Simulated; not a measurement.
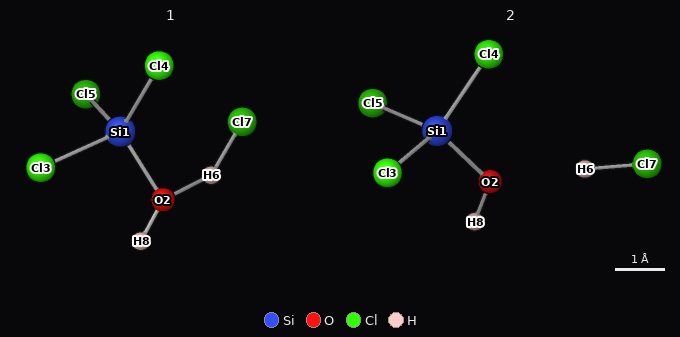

Two geometries of SiH₂OCl₄ (started from a transition state, displaced along its imaginary mode), drawn at one scale. One is the start of a relaxation, the other its converged end. A ball-and-stick model, seen at a tilt.

All numbers below come from RKS PBE0-D4/def2-TZVP. (force threshold 0.005 eV/Å; at most 200 steps)

**Which of the two is the end point?**

Structure 2 is the relaxed one. The energy falls by 85.7 kJ/mol in 38 accepted moves (41 points after the start). The largest force component goes from 1.7 to 0.0025 eV/Å. The line search rejected the trial steps at points 9, 11, 17 of the run, counted from 0. Cl7 moves most after the best rigid fit: 1.70 Å. Largest moves by element: Cl 1.70 Å, H 0.95 Å, O 0.59 Å, Si 0.48 Å. Near-neighbour distances that change, for instance: Si1–Cl7 2.846 → 4.444 Å, O2–Cl7 2.548 → 3.257 Å, O2–H6 1.293 → 1.969 Å, H6–Cl7 1.353 → 1.289 Å. Among the angles between lasting bonds that change: O2–Si1–Cl3 100.0° → 110.6°, O2–Si1–Cl4 115.6° → 105.8°, Cl3–Si1–Cl4 105.6° → 110.7°. Among other motions, groups turn about Si1–O2 by about 45°. The run took 6.1 min on 8 threads of Intel Xeon @ 2.50GHz, on a shared host.
